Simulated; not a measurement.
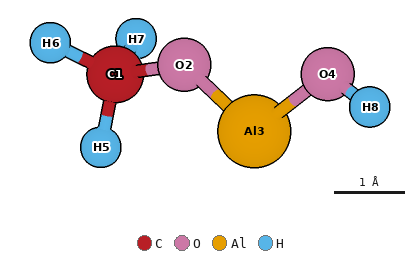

Fig. 1: The starting structure (ball-and-stick view, seen at a tilt; atoms are numbered from 1 in the order of the input). Sticks mark near contacts. Bond lengths as drawn: Al–O 1.68 to 1.70 Å, C–H 1.09 to 1.10 Å, C–O 1.39 Å and H–O 0.96 Å.

## Run report: CH4AlO2, geometry relaxation

System: CH4AlO2, multiplicity 2.
Method: HF/3-21G, UHF.

The geometry comes from this level: PBE0-D4/def2-TZVP. Figures and captions count atoms from 1; the log counts them from 0 in places.

### Input file
```yaml
crystal:
  periodic: [false, false, false]
  atoms:
    - {symbol: C, position_ang: [0.292700, 1.365900, -0.669900]}
    - {symbol: O, position_ang: [-0.035800, 0.282500, 0.144300]}
    - {symbol: Al, position_ang: [-0.062600, -1.399600, 0.093000]}
    - {symbol: O, position_ang: [-0.601900, -2.191900, 1.497900]}
    - {symbol: H, position_ang: [0.661200, 1.058300, -1.655900]}
    - {symbol: H, position_ang: [-0.585400, 2.002400, -0.820800]}
    - {symbol: H, position_ang: [1.070000, 1.971500, -0.192500]}
    - {symbol: H, position_ang: [-0.646300, -3.146000, 1.548200]}
basis:
  gaussian: {orbitals: 3-21G.json}
magnetization: {spin_polarized: true, initial_magnetization: 1}
hamiltonian: {xc: hf}
relax: {f_tol: 0.002}
output: {orbitals: {seedname: orbitals}}
```

Machine: 1 thread of Arm Neoverse V2, 24 GiB of memory available, shared host.

Launch command:
```bash
dft run in.yaml --threads 1 --pin off --max-ram 3480MiB --events-out events.jsonl --progress --plain --runs-dir runs
```

### What the program printed
```
The last accepted step is kept in runs//last_step.txt (removed where the run ends without a failure and the disk answers)
Functional definition: HF
  name "HF"
  exchange = exact_x
  correlation = 0
567 factors; integrals over basis functions are off by at most 5.1e-4 eV
mean field evaluation 1: about -11683.7664 eV, gradient 3.1e1 eV
mean field evaluation 2: about -11683.9375 eV, gradient 3.1e1 eV
mean field evaluation 4: about -11687.9558 eV, gradient 2.0e0 eV
mean field evaluation 8: about -11688.0361 eV, gradient 3.3e-1 eV
mean field evaluation 16: about -11688.0386 eV, gradient 1.5e-5 eV
mean field -11688.03863147 eV, -429.5274972692 hartree, gradient 1.5e-5 eV, S^2 0.754016; 0 other end points of the search recorded, 0 dependent functions left out
the calculation of the forces begins
reference -11688.03863147 eV, -429.5274972692 hartree; 20, 19 occupied and 28, 29 virtual orbitals, 567 factors
relax step   1: F+E_penalty+E_count = -11688.03863147 eV  Δ(F+E_penalty+E_count) = +0.000e0 eV  max|allowed force component| = 9.406e-1 eV/Å  Δτ_max = 0.0000 Å  (47 SCF iters, accepted)
these checks for a lower state are left out or cut short: starts, cluster_reference, orbital_swaps, neighbouring_geometries, increment
567 factors; integrals over basis functions are off by at most 5.3e-4 eV
mean field -11688.07396864 eV, -429.5287958866 hartree, gradient 1.0e-5 eV, S^2 0.754103; 0 other end points of the search recorded, 0 dependent functions left out
[... from here on the field's lines of each further geometry are left out, up to the last ...]
relax step   2: F+E_penalty+E_count = -11688.07396864 eV  Δ(F+E_penalty+E_count) = -3.534e-2 eV  max|allowed force component| = 4.053e-1 eV/Å  Δτ_max = 0.0452 Å  (40 SCF iters, accepted)
relax step   3: F+E_penalty+E_count = -11688.09909390 eV  Δ(F+E_penalty+E_count) = -2.513e-2 eV  max|allowed force component| = 4.582e-1 eV/Å  Δτ_max = 0.0685 Å  (40 SCF iters, accepted)
relax step   4: F+E_penalty+E_count = -11688.12169950 eV  Δ(F+E_penalty+E_count) = -2.261e-2 eV  max|allowed force component| = 1.079e0 eV/Å  Δτ_max = 0.2000 Å  (39 SCF iters, accepted)
relax step   5: F+E_penalty+E_count = -11688.16443644 eV  Δ(F+E_penalty+E_count) = -4.274e-2 eV  max|allowed force component| = 4.236e-1 eV/Å  Δτ_max = 0.1998 Å  (40 SCF iters, accepted)
relax step   6: F+E_penalty+E_count = -11688.18386108 eV  Δ(F+E_penalty+E_count) = -1.942e-2 eV  max|allowed force component| = 1.706e-1 eV/Å  Δτ_max = 0.2000 Å  (39 SCF iters, accepted)
relax step   7: F+E_penalty+E_count = -11688.17394509 eV  Δ(F+E_penalty+E_count) = +9.916e-3 eV  max|allowed force component| = 1.030e0 eV/Å  Δτ_max = 0.1951 Å  (40 SCF iters, rejected (line search))
relax step   8: F+E_penalty+E_count = -11688.19118801 eV  Δ(F+E_penalty+E_count) = -7.327e-3 eV  max|allowed force component| = 7.222e-2 eV/Å  Δτ_max = 0.0975 Å  (40 SCF iters, accepted)
relax step   9: F+E_penalty+E_count = -11688.19581557 eV  Δ(F+E_penalty+E_count) = -4.628e-3 eV  max|allowed force component| = 2.329e-1 eV/Å  Δτ_max = 0.0999 Å  (40 SCF iters, accepted)
relax step  10: F+E_penalty+E_count = -11688.19413273 eV  Δ(F+E_penalty+E_count) = +1.683e-3 eV  max|allowed force component| = 3.656e-1 eV/Å  Δτ_max = 0.0717 Å  (40 SCF iters, rejected (line search))
relax step  11: F+E_penalty+E_count = -11688.19940367 eV  Δ(F+E_penalty+E_count) = -3.588e-3 eV  max|allowed force component| = 1.324e-1 eV/Å  Δτ_max = 0.0359 Å  (39 SCF iters, accepted)
relax step  12: F+E_penalty+E_count = -11688.20235437 eV  Δ(F+E_penalty+E_count) = -2.951e-3 eV  max|allowed force component| = 9.862e-3 eV/Å  Δτ_max = 0.0637 Å  (39 SCF iters, accepted)
relax step  13: F+E_penalty+E_count = -11688.20268713 eV  Δ(F+E_penalty+E_count) = -3.328e-4 eV  max|allowed force component| = 1.106e-1 eV/Å  Δτ_max = 0.0383 Å  (39 SCF iters, accepted)
relax step  14: F+E_penalty+E_count = -11688.20302600 eV  Δ(F+E_penalty+E_count) = -3.389e-4 eV  max|allowed force component| = 4.622e-2 eV/Å  Δτ_max = 0.0373 Å  (39 SCF iters, accepted)
relax step  15: F+E_penalty+E_count = -11688.20306377 eV  Δ(F+E_penalty+E_count) = -3.777e-5 eV  max|allowed force component| = 2.750e-2 eV/Å  Δτ_max = 0.0075 Å  (41 SCF iters, accepted)
relax step  16: F+E_penalty+E_count = -11688.20313080 eV  Δ(F+E_penalty+E_count) = -6.704e-5 eV  max|allowed force component| = 1.461e-3 eV/Å  Δτ_max = 0.0030 Å  (41 SCF iters, accepted)
the calculation of the forces begins
reference -11688.20313293 eV, -429.5335425867 hartree; 20, 19 occupied and 28, 29 virtual orbitals, 567 factors
relax step  17: F+E_penalty+E_count = -11688.20313293 eV  Δ(F+E_penalty+E_count) = -2.129e-6 eV  max|allowed force component| = 9.823e-4 eV/Å  Δτ_max = 0.0035 Å  (41 SCF iters, accepted)
```

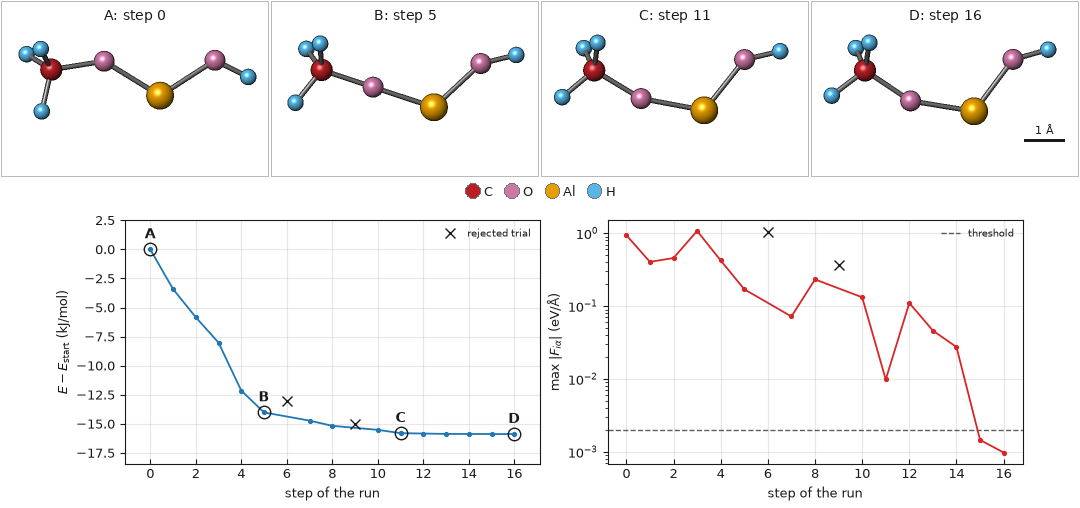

Fig. 2: Frames of the relaxation (ball-and-stick view, seen at a tilt) above the curves, on which the letters mark them (the first geometry is step 0 here and step 1 in the log).

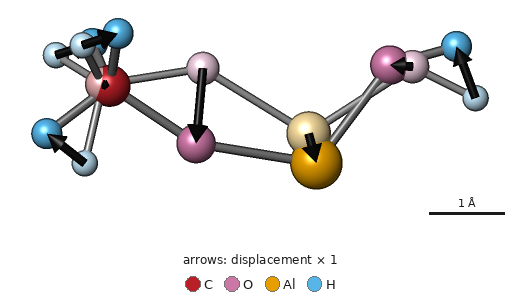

Fig. 3: Start (faint) and end (solid) with the displacements as black arrows, at true length (ball-and-stick view, seen at a tilt). The two geometries are laid on each other by the best rigid fit. Over 16 geometry steps the energy falls by 15.9 kJ/mol. Largest force component: 0.94 eV/Å at the start, 0.00098 eV/Å at the end. The line search rejected the trial steps at points 6, 9 (counted from 0) and went back. The atom that moves furthest after the best rigid fit is O2 (1.02 Å). By element the largest moves are O 1.02 Å, H 0.74 Å, Al 0.41 Å, C 0.10 Å. Among the contacts that change: Al3–O4 1.701 → 1.678 Å, O2–Al3 1.683 → 1.667 Å, C1–H5 1.097 → 1.083 Å, C1–O2 1.394 → 1.406 Å. Among the angles that change: Al3–O4–H8 121.5° → 143.1°, C1–O2–Al3 139.7° → 155.6°, O2–C1–H5 112.7° → 110.1°. (Atoms are counted from 1 in the order of the input.)

```
567 factors; integrals over basis functions are off by at most 5.8e-4 eV
mean field -11688.20313293 eV, -429.5335425867 hartree, gradient 1.0e-5 eV, S^2 0.753328; 1 other end points of the search recorded, 0 dependent functions left out
the calculation of the forces begins
reference -11688.20313293 eV, -429.5335425867 hartree; 20, 19 occupied and 28, 29 virtual orbitals, 567 factors
Total energy: -11688.20313293 eV, -429.5335425867 hartree
Atom 0 at     0.280889     1.271290    -0.645158 Å, force     0.000217     0.000982    -0.000285 eV/Å
Atom 1 at     0.278735    -0.132146    -0.732870 Å, force    -0.000413     0.000429     0.000911 eV/Å
Atom 2 at     0.034996    -1.686574    -0.182998 Å, force     0.000158    -0.000090    -0.000234 eV/Å
Atom 3 at    -0.549850    -1.909384     1.374125 Å, force     0.000272     0.000745    -0.000624 eV/Å
Atom 4 at     0.645674     1.700991    -1.570468 Å, force    -0.000219    -0.000260     0.000073 eV/Å
Atom 5 at    -0.718106     1.658268    -0.464996 Å, force    -0.000189    -0.000587    -0.000388 eV/Å
Atom 6 at     0.920750     1.616876     0.161911 Å, force     0.000297    -0.000899     0.000201 eV/Å
Atom 7 at    -0.801189    -2.576221     2.004754 Å, force    -0.000123    -0.000320     0.000346 eV/Å
Dipole moment:    -0.032883    -0.194888     0.074803 e Å
```

### Trajectory as extended XYZ (Å, eV, eV/Å), 17 frames, from step=1 to step=17
```
8
Properties=species:S:1:pos:R:3:forces:R:3 step=1 energy=-11688.03863
C     0.2927    1.3659   -0.6699    0.1287   0.9406  -0.2785
O    -0.0358    0.2825    0.1443   -0.0477  -0.6556   0.0804
Al   -0.0626   -1.3996    0.0930   -0.0533   0.2585   0.1646
O    -0.6019   -2.1919    1.4979    0.1112  -0.1203  -0.3111
H     0.6612    1.0583   -1.6559   -0.0792   0.1436   0.2148
H    -0.5854    2.0024   -0.8208    0.3461  -0.1495  -0.0136
H     1.0700    1.9715   -0.1925   -0.2558  -0.1382  -0.2431
H    -0.6463   -3.1460    1.5482   -0.1499  -0.2789   0.3865
8
Properties=species:S:1:pos:R:3:forces:R:3 step=2 energy=-11688.07397
C     0.2952    1.3795   -0.6756    0.0479   0.4053  -0.1007
O    -0.0302    0.2712    0.1286    0.0539  -0.2435  -0.1646
Al   -0.0641   -1.4132    0.0968   -0.0803   0.1989   0.2331
O    -0.6037   -2.2160    1.5005    0.1270  -0.2353  -0.3615
H     0.6644    1.0956   -1.6624   -0.0326  -0.0287   0.0845
H    -0.5744    2.0145   -0.8240    0.0476  -0.0824   0.0406
H     1.0645    1.9838   -0.2020   -0.0652  -0.0804  -0.0025
H    -0.6596   -3.1723    1.5824   -0.0982   0.0662   0.2711
8
Properties=species:S:1:pos:R:3:forces:R:3 step=3 energy=-11688.09909
C     0.2996    1.3984   -0.6864   -0.0693  -0.2263   0.1725
O    -0.0145    0.2510    0.0848    0.0894  -0.0576  -0.2480
Al   -0.0597   -1.4339    0.0849   -0.1076   0.1365   0.3019
O    -0.6009   -2.2352    1.4906    0.1136  -0.3705  -0.3337
H     0.6702    1.1421   -1.6753    0.0126  -0.0199  -0.0341
H    -0.5770    2.0186   -0.8101   -0.0955   0.0414   0.0023
H     1.0576    1.9875   -0.1895    0.0718   0.0383   0.0660
H    -0.6833   -3.1855    1.6454   -0.0149   0.4582   0.0731
8
Properties=species:S:1:pos:R:3:forces:R:3 step=4 energy=-11688.12170
C     0.2978    1.3860   -0.6825    0.0038   0.0495  -0.0045
O     0.0418    0.1468   -0.0763    0.0928   1.0791  -0.1777
Al   -0.0439   -1.4830    0.0429    0.2391  -0.6843  -0.6884
O    -0.5766   -2.2189    1.4250   -0.2588  -0.4326   0.6658
H     0.6809    1.2705   -1.6964   -0.0314  -0.0157   0.0827
H    -0.6084    1.9814   -0.7380    0.0213  -0.0364   0.0305
H     1.0324    1.9476   -0.1138   -0.0376  -0.0358   0.0075
H    -0.7322   -3.0873    1.7835   -0.0293   0.0762   0.0841
8
Properties=species:S:1:pos:R:3:forces:R:3 step=5 energy=-11688.16444
C     0.2945    1.3762   -0.6749    0.0515   0.1952  -0.1237
O     0.1008    0.0665   -0.2422   -0.0212  -0.4236   0.0295
Al   -0.0037   -1.5853   -0.0688   -0.1201   0.1288   0.3299
O    -0.5645   -2.1942    1.3932    0.0506  -0.0681  -0.1403
H     0.6826    1.4031   -1.6924   -0.0212   0.0558   0.0594
H    -0.6377    1.9343   -0.6601    0.0200  -0.0309   0.0046
H     1.0016    1.8981   -0.0357   -0.0195  -0.0310  -0.0106
H    -0.7818   -2.9556    1.9252    0.0599   0.1737  -0.1489
8
Properties=species:S:1:pos:R:3:forces:R:3 step=6 energy=-11688.18386
C     0.2930    1.3529   -0.6723   -0.0161  -0.0057   0.0429
O     0.1632   -0.0149   -0.4139    0.0313   0.0272  -0.0822
Al    0.0076   -1.6320   -0.1026    0.0328   0.0233  -0.0861
O    -0.5575   -2.1399    1.3780   -0.0658  -0.0858   0.1706
H     0.6783    1.5314   -1.6726   -0.0077  -0.0363   0.0185
H    -0.6663    1.8562   -0.5915    0.0140  -0.0014   0.0114
H     0.9747    1.8186    0.0338   -0.0181  -0.0006  -0.0011
H    -0.8011   -2.8293    1.9853    0.0295   0.0793  -0.0739
8
Properties=species:S:1:pos:R:3:forces:R:3 step=7 energy=-11688.17395 accepted=F
C     0.2891    1.3291   -0.6632    0.0615  -0.4763  -0.1830
O     0.2246   -0.0911   -0.5827    0.0411   1.0303  -0.0440
Al    0.0222   -1.6776   -0.1459    0.0400  -0.0728  -0.1114
O    -0.5502   -2.0791    1.3627   -0.1752  -0.2537   0.4526
H     0.6714    1.6361   -1.6470   -0.1891  -0.1676   0.4882
H    -0.6937    1.7823   -0.5223    0.1396  -0.1846  -0.0806
H     0.9465    1.7435    0.1033   -0.0604  -0.1818  -0.1601
H    -0.8180   -2.7000    2.0393    0.1425   0.3065  -0.3617
8
Properties=species:S:1:pos:R:3:forces:R:3 step=8 energy=-11688.19119
C     0.2906    1.3371   -0.6668   -0.0020  -0.0547   0.0017
O     0.1946   -0.0497   -0.4994    0.0191   0.0722  -0.0478
Al    0.0145   -1.6515   -0.1230    0.0180   0.0037  -0.0474
O    -0.5571   -2.0923    1.3801   -0.0176   0.0315   0.0491
H     0.6726    1.5804   -1.6544   -0.0139  -0.0117   0.0384
H    -0.6801    1.8131   -0.5578    0.0163  -0.0133   0.0088
H     0.9610    1.7749    0.0679   -0.0184  -0.0123  -0.0058
H    -0.8043   -2.7689    1.9977   -0.0014  -0.0154   0.0029
8
Properties=species:S:1:pos:R:3:forces:R:3 step=9 energy=-11688.19582
C     0.2889    1.3170   -0.6637   -0.0020  -0.0422   0.0157
O     0.2266   -0.0847   -0.5874    0.0264   0.2329  -0.0567
Al    0.0218   -1.6693   -0.1439   -0.0159  -0.0385   0.0407
O    -0.5567   -2.0368    1.3827   -0.0250  -0.0372   0.0643
H     0.6669    1.6351   -1.6345   -0.0623  -0.0867   0.1477
H    -0.6924    1.7645   -0.5210    0.0311  -0.0591  -0.0472
H     0.9441    1.7259    0.1025    0.0038  -0.0599  -0.0532
H    -0.8073   -2.7085    2.0097    0.0438   0.0907  -0.1112
8
Properties=species:S:1:pos:R:3:forces:R:3 step=10 energy=-11688.19413 accepted=F
C     0.2825    1.3052   -0.6459    0.1172  -0.2989  -0.3656
O     0.2502   -0.1069   -0.6514   -0.0065   0.2817   0.0374
Al    0.0302   -1.6820   -0.1675   -0.0532   0.0142   0.1443
O    -0.5535   -1.9818    1.3778    0.0061  -0.0441  -0.0192
H     0.6568    1.6580   -1.6097   -0.0948  -0.0030   0.2889
H    -0.7151    1.7194   -0.5024    0.1893  -0.0186   0.0934
H     0.9469    1.6793    0.1328   -0.1995  -0.0070  -0.0733
H    -0.8062   -2.6480    2.0106    0.0414   0.0755  -0.1060
8
Properties=species:S:1:pos:R:3:forces:R:3 step=11 energy=-11688.19940
C     0.2873    1.3081   -0.6598    0.0049  -0.0305  -0.0109
O     0.2384   -0.0948   -0.6197    0.0115   0.1324  -0.0227
Al    0.0231   -1.6710   -0.1473    0.0011  -0.0270  -0.0041
O    -0.5580   -2.0033    1.3882   -0.0146  -0.0005   0.0391
H     0.6624    1.6477   -1.6221   -0.0385  -0.0421   0.0956
H    -0.6984    1.7422   -0.5102    0.0255  -0.0332  -0.0222
H     0.9406    1.7031    0.1145   -0.0063  -0.0333  -0.0331
H    -0.8034   -2.6889    2.0008    0.0164   0.0342  -0.0417
8
Properties=species:S:1:pos:R:3:forces:R:3 step=12 energy=-11688.20235
C     0.2843    1.2897   -0.6529   -0.0010   0.0029   0.0033
O     0.2589   -0.1137   -0.6770    0.0015  -0.0099  -0.0046
Al    0.0280   -1.6777   -0.1611   -0.0006   0.0032   0.0017
O    -0.5569   -1.9476    1.3894    0.0034   0.0071  -0.0088
H     0.6538    1.6734   -1.5969   -0.0017   0.0032   0.0040
H    -0.7080    1.7003   -0.4883    0.0007  -0.0040   0.0000
H     0.9314    1.6601    0.1372   -0.0008  -0.0043  -0.0001
H    -0.7996   -2.6415    1.9940   -0.0015   0.0018   0.0044
8
Properties=species:S:1:pos:R:3:forces:R:3 step=13 energy=-11688.20269
C     0.2824    1.2812   -0.6485   -0.0004  -0.0018   0.0009
O     0.2676   -0.1224   -0.7011    0.0025  -0.0070  -0.0073
Al    0.0322   -1.6835   -0.1731    0.0358   0.0248  -0.0944
O    -0.5514   -1.9353    1.3755   -0.0421  -0.0362   0.1106
H     0.6496    1.6856   -1.5845    0.0001   0.0042  -0.0003
H    -0.7129    1.6812   -0.4767   -0.0019  -0.0014   0.0008
H     0.9264    1.6408    0.1490    0.0008  -0.0016   0.0021
H    -0.8022   -2.6045    2.0038    0.0052   0.0189  -0.0125
8
Properties=species:S:1:pos:R:3:forces:R:3 step=14 energy=-11688.20303
C     0.2814    1.2712   -0.6464   -0.0094   0.0033   0.0231
O     0.2798   -0.1328   -0.7348    0.0027   0.0462  -0.0040
Al    0.0355   -1.6862   -0.1828   -0.0038  -0.0274   0.0084
O    -0.5500   -1.9118    1.3736   -0.0020  -0.0017   0.0051
H     0.6452    1.7043   -1.5710   -0.0038  -0.0235   0.0120
H    -0.7177    1.6575   -0.4637    0.0012  -0.0066  -0.0126
H     0.9202    1.6164    0.1620    0.0073  -0.0063  -0.0121
H    -0.8027   -2.5754    2.0075    0.0079   0.0158  -0.0199
8
Properties=species:S:1:pos:R:3:forces:R:3 step=15 energy=-11688.20306
C     0.2800    1.2693   -0.6433    0.0162   0.0115  -0.0275
O     0.2808   -0.1333   -0.7380   -0.0056  -0.0262   0.0119
Al    0.0364   -1.6869   -0.1854   -0.0063  -0.0065   0.0163
O    -0.5494   -1.9044    1.3727    0.0046   0.0003  -0.0124
H     0.6444    1.7012   -1.5674   -0.0026   0.0201  -0.0056
H    -0.7196    1.6541   -0.4625    0.0009   0.0016   0.0074
H     0.9207    1.6130    0.1637   -0.0075  -0.0001   0.0103
H    -0.8013   -2.5699    2.0045    0.0002  -0.0007  -0.0004
8
Properties=species:S:1:pos:R:3:forces:R:3 step=16 energy=-11688.20313
C     0.2807    1.2703   -0.6447    0.0001   0.0015   0.0004
O     0.2797   -0.1330   -0.7354    0.0000  -0.0003  -0.0009
Al    0.0355   -1.6870   -0.1842   -0.0004  -0.0010   0.0012
O    -0.5495   -1.9073    1.3732    0.0001  -0.0004  -0.0003
H     0.6451    1.7022   -1.5691    0.0002  -0.0001  -0.0002
H    -0.7186    1.6560   -0.4637    0.0003   0.0003   0.0000
H     0.9203    1.6146    0.1631   -0.0002   0.0005  -0.0002
H    -0.8013   -2.5727    2.0051    0.0000  -0.0004   0.0001
8
Properties=species:S:1:pos:R:3:forces:R:3 step=17 energy=-11688.20313
C     0.2809    1.2713   -0.6452    0.0002   0.0010  -0.0003
O     0.2787   -0.1321   -0.7329   -0.0004   0.0004   0.0009
Al    0.0350   -1.6866   -0.1830    0.0002  -0.0001  -0.0002
O    -0.5498   -1.9094    1.3741    0.0003   0.0007  -0.0006
H     0.6457    1.7010   -1.5705   -0.0002  -0.0003   0.0001
H    -0.7181    1.6583   -0.4650   -0.0002  -0.0006  -0.0004
H     0.9207    1.6169    0.1619    0.0003  -0.0009   0.0002
H    -0.8012   -2.5762    2.0048   -0.0001  -0.0003   0.0003
```

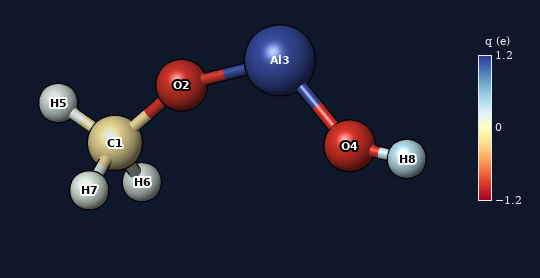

Fig. 4: Mulliken charges, as the colour of each atom (ball-and-stick view, seen at a tilt; atoms are numbered from 1 in the order of the input; Mulliken charges depend strongly on the basis). By element: C −0.16, O −0.95 to −0.94, Al +1.11 and H +0.17 to +0.41 e.

### Key numbers

- outcome: converged
- total energy: −429.533543 hartree
- basis functions: 48
- largest force: 0.001 eV/Å
- ⟨S²⟩: 0.753
- SCF solution under orbital rotations: stable
- HOMO (either spin): −8.11 eV
- LUMO (either spin): 1.27 eV
- dipole moment: 1.02 D
- wall time: 11 s
- peak memory: 0.11 GiB
